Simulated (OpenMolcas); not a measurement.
# Geometry relaxation, with input and output: SiH (part 1 of 3)

System: SiH, multiplicity 2.
Method: CASSCF/6-31G** (OpenMolcas 26.06).

The geometry comes from this level: PBE0-D4/def2-TZVP.

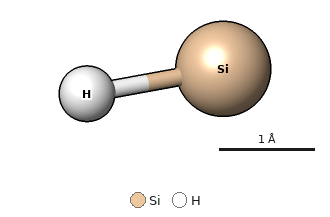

Figure 1. The input geometry (ball-and-stick view, seen at a tilt).

**Input file**
```
* HSi CASSCF
>>> EXPORT MOLCAS_PRINT=2

&GATEWAY
  COORD = coord.xyz
  BASIS = 6-31G**
  GROUP = NoSym
>>> COPY $CurrDir/step2.RasOrb $Project.RasOrb
>>> EXPORT MOLCAS_MAXITER=40
>>> Do While

&SEWARD

&RASSCF
  FILEORB = $Project.RasOrb
  SPIN = 2
  NACTEL = 5 0 0
  INACTIVE = 5
  RAS2 = 5
  CIROOT = 2 2 1
  RLXROOT = 2
  ORBLISTING = Nothing

&SLAPAF
>>> EndDo
```

**File coord.xyz**
```
2

Si     0.000000     0.000000    -0.007580
H      0.000000     0.000000     1.524140
```

Command:
```bash
export MOLCAS_MEM=1860
pymolcas step15.input > step15.log
```

**Log**
```
--- Start Module: gateway ---

                                              &GATEWAY

                       available to each process: 1.9 GB of memory, 1 thread

++    Symmetry information:
      ---------------------

                    Character Table for C1

                             E
                    a        1  x, y, xy, Rz, z, xz, Ry, yz, Rx, I
--

++    Basis set information:
      ----------------------

      Basis set label: SI.6-31G**.........

      Electronic valence basis set:
      ------------------
      Associated Effective Charge  14.000000 au
      Associated Actual Charge     14.000000 au
      Nuclear Model: Point charge

      Shell  nPrim  nBasis  Cartesian Spherical Contaminant
         s      16       4        X
         p      10       3        X
         d       1       1        X

      Basis set label: H.6-31G**.........

      Electronic valence basis set:
      ------------------
      Associated Effective Charge   1.000000 au
      Associated Actual Charge      1.000000 au
      Nuclear Model: Point charge

      Shell  nPrim  nBasis  Cartesian Spherical Contaminant
         s       4       2        X
         p       1       1        X
--

++    Molecular structure info:
      -------------------------

                    ************************************************
                    **** Cartesian Coordinates / bohr, angstrom ****
                    ************************************************

     Center  Label                x              y              z                     x              y              z
        1      SI1              0.000000       0.000000      -0.014324              0.000000       0.000000      -0.007580
        2      H2               0.000000       0.000000       2.880207              0.000000       0.000000       1.524140
--

            Nuclear Potential Energy              4.83670707 au

--- Stop Module: gateway /rc=_RC_ALL_IS_WELL_ ---

>>> COPY step2.RasOrb step15.RasOrb

>>> EXPORT MOLCAS_MAXITER = 40

--- Start Module: seward ---

                                              &SEWARD

                       available to each process: 1.9 GB of memory, 1 thread

               SEWARD will generate:
                  Multipole Moment integrals up to order  2
                  Kinetic Energy integrals
                  Nuclear Attraction integrals (point charge)
                  One-Electron Hamiltonian integrals
                  Velocity integrals
                  Orbital angular momentum around (  0.0000   0.0000   0.0863 )
                  Velocity quadrupole around (  0.0000   0.0000   0.0863 )
                  Two-Electron Repulsion integrals

                   Integrals are discarded if absolute value <: 1.00E-14
                   Integral cutoff threshold is set to       <: 1.00E-16

            Nuclear Potential Energy              4.83670707 au

      Basis set specifications :
      Symmetry species         a
      Basis functions           24

--- Stop Module: seward /rc=_RC_ALL_IS_WELL_ ---

--- Start Module: rasscf ---

                                              &RASSCF

                       available to each process: 1.9 GB of memory, 1 thread

      Header of the ONEINT file:
      --------------------------

      OrdInt status: non-squared

      Cartesian coordinates in angstrom:
      -----------------------------------------------------
      No.  Label        X            Y            Z
      -----------------------------------------------------
       1   SI1        0.00000000   0.00000000  -0.00758000
       2   H2         0.00000000   0.00000000   1.52414000
      -----------------------------------------------------
      Nuclear repulsion energy =    4.83670707

++    Wave function specifications:
      -----------------------------

      Number of closed shell electrons          10
      Number of electrons in active shells       5
      Max number of holes in RAS1 space          0
      Max nr of electrons in RAS3 space          0
      Number of inactive orbitals                5
      Number of active orbitals                  5
      Number of secondary orbitals              14
      Spin quantum number                      0.5
      State symmetry                             1
--

++    Orbital specifications:
      -----------------------

      Symmetry species                           1
                                                 a
      Frozen orbitals                            0
      Inactive orbitals                          5
      Active orbitals                            5
      RAS1 orbitals                              0
      RAS2 orbitals                              5
      RAS3 orbitals                              0
      Secondary orbitals                        14
      Deleted orbitals                           0
      Number of basis functions                 24
--

++    CI expansion specifications:
      ----------------------------

      Number of CSFs                            75
      Number of determinants                   100
      Number of root(s) required                 2
      Root chosen for geometry opt.              2
      CI roots used                              1     2
      weights                                0.500 0.500
      highest root included in the CI            2
      max. size of the explicit Hamiltonian     75
--

++    Optimization specifications:
      ----------------------------

      RASSCF algorithm: Conventional
      Maximum number of macro iterations       200
      Maximum number of SX iterations          100
      Threshold for RASSCF energy            1.000E-08
      Threshold for max MO rotation          1.000E-01
      Threshold for max BLB element          1.000E-04
      Level shift parameter                  5.000E-01
      Make Quasi-Newton update
--

      The MO-coefficients are taken from the file:
      step15.RasOrb
      Title: RASSCF average (pseudo-natural) orbitals

      Total molecular charge    0.00

      ************************************************************************************************************************
      *                                            Wave function control section                                             *
      ************************************************************************************************************************

                                         RASSCF iterations: Energy and convergence statistics
                                         ----------------------------------------------------

          iter iter root      energy       change     param      element    value   shift minimum  type update hh:mm:ss
 Nr of preliminary CI iterations:   1
        1   1    3    0  -289.43444736    0.00E+00   4.41E-06    7  20 1  2.11E-06   0.14   0.00    SX    NO    0:00:00
        2   1    2    0  -289.43444736   -9.78E-12  -2.36E-06    7  20 1  7.32E-07   0.14   0.00    SX    NO    0:00:00
        3   1    2    0  -289.43444736   -2.39E-12   1.23E-06    7  20 1  3.10E-07   0.14   0.00    SX    NO    0:00:00
        4   1    2    0  -289.43444736    1.14E-13  -6.30E-07    7  20 1  1.35E-07   0.14   0.00    SX    NO    0:00:00
      Convergence after  4 iterations
        5   1    2    0  -289.43444736   -3.41E-13  -6.30E-07    6  17 1  6.33E-08   0.14   0.00    SX    NO    0:00:00

      ************************************************************************************************************************
                                                      Wave function printout:
                       occupation of active orbitals, and spin coupling of open shells (u,d: Spin up or down)
      ************************************************************************************************************************

      Note: transformation to natural orbitals
      has been made, which may change the order of the CSFs.

      printout of CI-coefficients larger than  0.05 for root  1
      energy=    -289.434447
      conf/sym  11111     Coeff  Weight
             1  22u00  -0.98234 0.96499
            30  20u20  -0.13765 0.01895
            37  udu02  -0.05502 0.00303
            41  02u02  -0.08474 0.00718

      printout of CI-coefficients larger than  0.05 for root  2
      energy=    -289.434447
      conf/sym  11111     Coeff  Weight
             4  220u0  -0.98234 0.96499
            10  202u0   0.13765 0.01895
            57  ud0u2  -0.05502 0.00303
            59  020u2  -0.08474 0.00718

      Natural orbitals and occupation numbers for root  1
      sym 1:   1.977884   1.952978   1.000000   0.043118   0.026020

      Natural orbitals and occupation numbers for root  2
      sym 1:   1.977884   1.952978   0.043118   1.000000   0.026020

      ************************************************************************************************************************
      *                                                    Final results                                                     *
      ************************************************************************************************************************

++    Final optimization conditions:
      ------------------------------

      Average CI energy                            -289.43444736
      RASSCF energy for state  2                   -289.43444736
      Super-CI energy                                -0.00000000
      RASSCF energy change                           -0.00000000
      Max change in MO coefficients               6.489E-07
      Max non-diagonal density matrix element    -6.304E-07
      Maximum BLB matrix element                  6.333E-08
      (orbital pair   6,  17 in symmetry   1)
      Norm of electronic gradient            2.584E-02
--

      Final state energy(ies):
      ------------------------

::    RASSCF root number  1 Total energy:   -289.43444737
::    RASSCF root number  2 Total energy:   -289.43444736
      Von Neumann Entropy (Root   1) =  0.75022

      Mulliken population analysis for root number:  1
      -----------------------------------------------

++    Molecular charges:
      ------------------

      Mulliken charges per centre
      ---------------------------

                SI1     H2
      Total   13.8363  1.1637

      N-E      0.1637 -0.1637

      Total electronic charge=   15.000000

      Total            charge=   -0.000000
--

      Expectation values of various properties for root number:  1
      -----------------------------------------------------------

++    Molecular properties:
      ---------------------

      Charge (e):
                      =   -0.0000
      Dipole Moment (debye):
      Origin of the operator (angstrom)=    0.0000    0.0000    0.0457
                   X= -2.0406E-13               Y=  1.9224E-13               Z=  4.0656E-01           Total=  4.0656E-01
      Quadrupole Moment (debye*angstrom):
      Origin of the operator (angstrom)=    0.0000    0.0000    0.0457
                  XX= -1.3350E+01              XY= -2.1151E+00              XZ=  6.1328E-14              YY= -1.4656E+01
                  YZ= -7.1649E-14              ZZ= -1.6688E+01
      In traceless form (debye*angstrom)
                  XX=  2.3219E+00              XY= -3.1726E+00              XZ=  9.1992E-14              YY=  3.6308E-01
                  YZ= -1.0747E-13              ZZ= -2.6850E+00
--

      Mulliken spin population analysis for root number:  1
      ---------------------------------------------------

++    Molecular charges:
      ------------------

      Mulliken spin population per centre
      ---------------------------

                SI1     H2
      Total    1.0328 -0.0328

      Total electronic spin=    1.000000
--

      Von Neumann Entropy (Root   2) =  0.75022

      Mulliken population analysis for root number:  2
      -----------------------------------------------

++    Molecular charges:
      ------------------

      Mulliken charges per centre
      ---------------------------

                SI1     H2
      Total   13.8363  1.1637

      N-E      0.1637 -0.1637

      Total electronic charge=   15.000000

      Total            charge=   -0.000000
--

      Expectation values of various properties for root number:  2
      -----------------------------------------------------------

++    Molecular properties:
      ---------------------

      Charge (e):
                      =   -0.0000
      Dipole Moment (debye):
      Origin of the operator (angstrom)=    0.0000    0.0000    0.0457
                   X= -1.5820E-13               Y=  3.5541E-13               Z=  4.0656E-01           Total=  4.0656E-01
      Quadrupole Moment (debye*angstrom):
      Origin of the operator (angstrom)=    0.0000    0.0000    0.0457
                  XX= -1.4656E+01              XY=  2.1151E+00              XZ= -2.5048E-16              YY= -1.3350E+01
                  YZ= -1.6609E-13              ZZ= -1.6688E+01
      In traceless form (debye*angstrom)
                  XX=  3.6308E-01              XY=  3.1726E+00              XZ= -3.7573E-16              YY=  2.3219E+00
                  YZ= -2.4914E-13              ZZ= -2.6850E+00
--

      Mulliken spin population analysis for root number:  2
      ---------------------------------------------------

++    Molecular charges:
      ------------------

      Mulliken spin population per centre
      ---------------------------

                SI1     H2
      Total    1.0328 -0.0328
```

Time and hardware: the OpenMolcas run behind this (2 atoms in its input) took 5.1 s of wall time on one thread of Intel Xeon 6975P-C (Granite Rapids). The host was shared, so the time is rough.
